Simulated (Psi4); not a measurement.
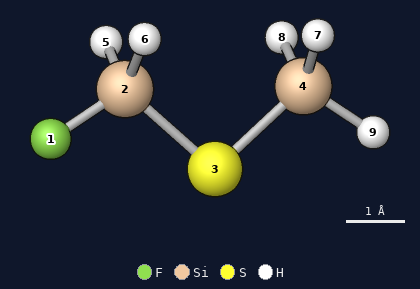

Figure 1. The structure as given in the input (ball-and-stick view, seen at a tilt; atoms are numbered from 1 in the order of the input).

# Single-point calculation, with input and output: Si$_{2}$H$_{5}$SF

System: Si$_{2}$H$_{5}$SF.
Method: HF/6-311+G**, RHF (Psi4 1.11).

The geometry comes from this level: PBE0-D4/def2-TZVP.

Input file (fh5ssi2.inp):
```
memory 1600 mb

molecule {
  0 1
  F     -1.923200     2.383400     0.314600
  Si    -0.638900     1.443100     0.227100
  S     -1.346200    -0.510100    -0.209900
  Si     0.556000    -1.492900    -0.229500
  H      0.237200     1.952600    -0.853000
  H      0.057400     1.482200     1.533800
  H      1.232200    -1.364200     1.086200
  H      1.437100    -0.921900    -1.279500
  H      0.262700    -2.914700    -0.521000
  symmetry c1
}

set globals {
  basis                   6-311+G**
  scf_type                df
  scf_initial_accelerator ediis
}

result, w = energy("scf", return_wfn=True)
```

Hardware: 1 thread of Intel Xeon (Granite Rapids), 16 GiB of memory available, shared host.

Run as:
```bash
psi4 -n 1 fh5ssi2.inp fh5ssi2.out
```

The program's output:
```
Psi4 1.11 release

   => Loading Basis Set <=

    Name: 6-311+G**
    Role: ORBITAL
    Keyword: BASIS

         ---------------------------------------------------------
                                   SCF
                              RHF Reference
                        1 Threads,   1525 MiB Core
         ---------------------------------------------------------

  ==> Geometry <==

    Molecular point group: c1
    Full point group: C1

    Geometry (in Angstrom), charge = 0, multiplicity = 1:

       Center              X                  Y                   Z               Mass
    ------------   -----------------  -----------------  -----------------  -----------------
         F           -1.220774625159     2.152978643280     0.322057316183    18.998403162730
         SI           0.063525374841     1.212678643280     0.234557316183    27.976926534650
         S           -0.643774625159    -0.740521356720    -0.202442683817    31.972071174400
         SI           1.258425374841    -1.723321356720    -0.222042683817    27.976926534650
         H            0.939625374841     1.722178643280    -0.845542683817     1.007825032230
         H            0.759825374841     1.251778643280     1.541257316183     1.007825032230
         H            1.934625374841    -1.594621356720     1.093657316183     1.007825032230
         H            2.139525374841    -1.152321356720    -1.272042683817     1.007825032230
         H            0.965125374841    -3.145121356720    -0.513542683817     1.007825032230

  Running in c1 symmetry.

  Rotational constants: A =      0.30828  B =      0.05461  C =      0.04796 [cm^-1]
  Rotational constants: A =   9242.13000  B =   1637.02627  C =   1437.71231 [MHz]
  Nuclear repulsion =  282.775941171362888

  Charge       = 0
  Multiplicity = 1
  Electrons    = 58
  Nalpha       = 29
  Nbeta        = 29

  ==> Algorithm <==

  SCF Algorithm Type is DF.
  DIIS enabled.
  MOM disabled.
  Fractional occupation disabled.
  Guess Type is SAD.
  Energy threshold   = 1.00e-06
  Density threshold  = 1.00e-06
  Integral threshold = 1.00e-12

  ==> Primary Basis <==

  Basis Set: 6-311+G**
    Blend: 6-311+G**
    Number of shells: 72
    Number of basis functions: 142
    Number of Cartesian functions: 146
    Spherical Harmonics?: true
    Max angular momentum: 2

   => Loading Basis Set <=

    Name: (6-311+G** AUX)
    Role: JKFIT
    Keyword: DF_BASIS_SCF

  ==> Integral Setup <==

  DFHelper Memory: AOs need 0.103 GiB; user supplied 1.118 GiB.
  SCF_SUBTYPE=INCORE selected. In-core MEM_DF algorithm will be used.
  Using in-core AOs.

  ==> MemDFJK: Density-Fitted J/K Matrices <==

    J tasked:                   Yes
    K tasked:                   Yes
    wK tasked:                   No
    Memory [MiB]:              1144
    Algorithm:                 Core
    Schwarz Cutoff:           1E-12
    Mask sparsity (%):       8.1531
    Fitting Condition:        1E-10

   => Auxiliary Basis Set <=

  Basis Set: (6-311+G** AUX)
    Blend: HEAVY-AUG-CC-PVTZ-JKFIT
    Number of shells: 206
    Number of basis functions: 692
    Number of Cartesian functions: 846
    Spherical Harmonics?: true
    Max angular momentum: 4

  Minimum eigenvalue in the overlap matrix is 9.7640424210E-04.
  Reciprocal condition number of the overlap matrix is 1.2145303778E-04.
    Using symmetric orthogonalization.

  ==> Pre-Iterations <==

  SCF Guess: Superposition of Atomic Densities via on-the-fly atomic UHF (no occupation information).

   -------------------------
    Irrep   Nso     Nmo
   -------------------------
     A        142     142
   -------------------------
    Total     142     142
   -------------------------

  ==> Iterations <==

                           Total Energy        Delta E     RMS |[F,P]|

   @DF-RHF iter SAD: -1077.17950057961684   -1.07718e+03   0.00000e+00
   @DF-RHF iter   1: -1077.82013443614414   -6.40634e-01   3.12018e-03 DIIS/EDIIS
   @DF-RHF iter   2: -1077.88194141043186   -6.18070e-02   1.63361e-03 DIIS/EDIIS
   @DF-RHF iter   3: -1077.89771162034845   -1.57702e-02   3.11027e-04 DIIS/EDIIS
   @DF-RHF iter   4: -1077.89905736764035   -1.34575e-03   8.52262e-05 DIIS
   @DF-RHF iter   5: -1077.89922826781367   -1.70900e-04   1.78779e-05 DIIS
   @DF-RHF iter   6: -1077.89923519468380   -6.92687e-06   5.48819e-06 DIIS
   @DF-RHF iter   7: -1077.89923607979904   -8.85115e-07   1.26480e-06 DIIS
   @DF-RHF iter   8: -1077.89923614085455   -6.10555e-08   2.71531e-07 DIIS
  Energy and wave function converged.

  ==> Post-Iterations <==

    Orbital Energies [Eh]
    ---------------------

    Doubly Occupied:

       1A    -91.952314     2A    -68.856164     3A    -68.820559
       4A    -26.295859     5A     -8.958219     6A     -6.640188
       7A     -6.639702     8A     -6.637956     9A     -6.197018
      10A     -6.165601    11A     -4.305792    12A     -4.303913
      13A     -4.303098    14A     -4.273022    15A     -4.272214
      16A     -4.271972    17A     -1.599941    18A     -0.984461
      19A     -0.777334    20A     -0.725868    21A     -0.679303
      22A     -0.675917    23A     -0.638262    24A     -0.531008
      25A     -0.522568    26A     -0.498583    27A     -0.485081
      28A     -0.445491    29A     -0.386960

    Virtual:

      30A      0.052081    31A      0.061308    32A      0.064442
      33A      0.073940    34A      0.075992    35A      0.089493
      36A      0.094207    37A      0.103025    38A      0.128552
      39A      0.128929    40A      0.131717    41A      0.152446
      42A      0.156094    43A      0.164994    44A      0.189350
      45A      0.202618    46A      0.212682    47A      0.223070
      48A      0.233455    49A      0.239759    50A      0.337752
      51A      0.340426    52A      0.344650    53A      0.368483
      54A      0.368570    55A      0.374715    56A      0.377051
      57A      0.402031    58A      0.426465    59A      0.461164
      60A      0.468965    61A      0.479791    62A      0.503255
      63A      0.505538    64A      0.526522    65A      0.533767
      66A      0.598642    67A      0.607256    68A      0.694899
      69A      0.712693    70A      0.718185    71A      0.736488
      72A      0.763011    73A      0.838358    74A      0.874368
      75A      0.916754    76A      0.955272    77A      1.032550
      78A      1.043126    79A      1.065605    80A      1.109176
      81A      1.122153    82A      1.134365    83A      1.198535
      84A      1.341415    85A      1.370166    86A      1.402277
      87A      1.431303    88A      1.444267    89A      1.446206
      90A      1.511278    91A      1.533902    92A      1.536843
      93A      1.583906    94A      1.627486    95A      1.638030
      96A      1.657015    97A      1.657659    98A      1.698493
      99A      1.779724   100A      1.810370   101A      1.852394
     102A      1.855145   103A      1.859073   104A      1.948868
     105A      2.032730   106A      2.124918   107A      2.183378
     108A      2.206821   109A      2.268974   110A      2.332670
     111A      2.382878   112A      2.396582   113A      2.406250
     114A      2.889526   115A      2.925537   116A      2.927930
     117A      2.985618   118A      3.022816   119A      4.213820
     120A      4.214791   121A      4.276143   122A      4.278715
     123A      4.612647   124A      6.101662   125A      6.138434
     126A      6.953732   127A      6.963616   128A      7.004871
     129A      8.442537   130A     12.183892   131A     12.234184
     132A     12.253265   133A     12.278247   134A     12.280567
     135A     12.348434   136A     18.415365   137A     18.496208
     138A     18.543685   139A     68.777892   140A    143.897223
     141A    143.902247   142A    192.313619

    Final Occupation by Irrep:
              A
    DOCC [    29 ]
    NA   [    29 ]
    NB   [    29 ]

  @DF-RHF Final Energy: -1077.89923614085455

   => Energetics <=

    Nuclear Repulsion Energy =            282.7759411713628879
    One-Electron Energy =               -2057.6616223226742477
    Two-Electron Energy =                 696.9864450104569187
    Total Energy =                      -1077.8992361408545548

Computation Completed

Properties will be evaluated at   0.000000,   0.000000,   0.000000 [a0]

Properties computed using the SCF density matrix

 Multipole Moments:

 ------------------------------------------------------------------------------------
     Multipole            Electronic (a.u.)      Nuclear  (a.u.)        Total (a.u.)
 ------------------------------------------------------------------------------------

 L = 1.  Multiply by 2.5417464519 to convert [e a0] to [Debye]
 Dipole X            :         -6.4083277            7.4808054            1.0724777
 Dipole Y            :          4.4529070           -4.7973319           -0.3444248
 Dipole Z            :          0.3260539           -0.3053337            0.0207201
 Magnitude           :                                                    1.1266171

 ------------------------------------------------------------------------------------

	total time  =          2 seconds =       0.03 minutes

    Psi4 run time: 0:00:01.48
```

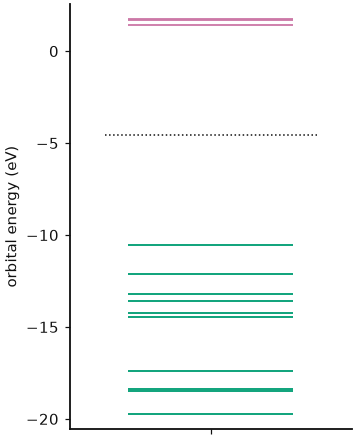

Figure 2. Orbital energies near the frontier; the dotted line parts filled from empty levels, and levels within 0.02 eV of each other stand side by side. Highest filled −10.53 eV, lowest empty 1.42 eV, 11.95 eV apart.

Summary:

| quantity | value |
| --- | --- |
| outcome | converged |
| total energy | −1077.899236 hartree |
| basis functions | 142 |
| HOMO | −10.53 eV |
| LUMO | 1.42 eV |
| dipole moment | 2.86 D |
| wall time | 2.3 s |
| peak memory | 0.3 GiB |
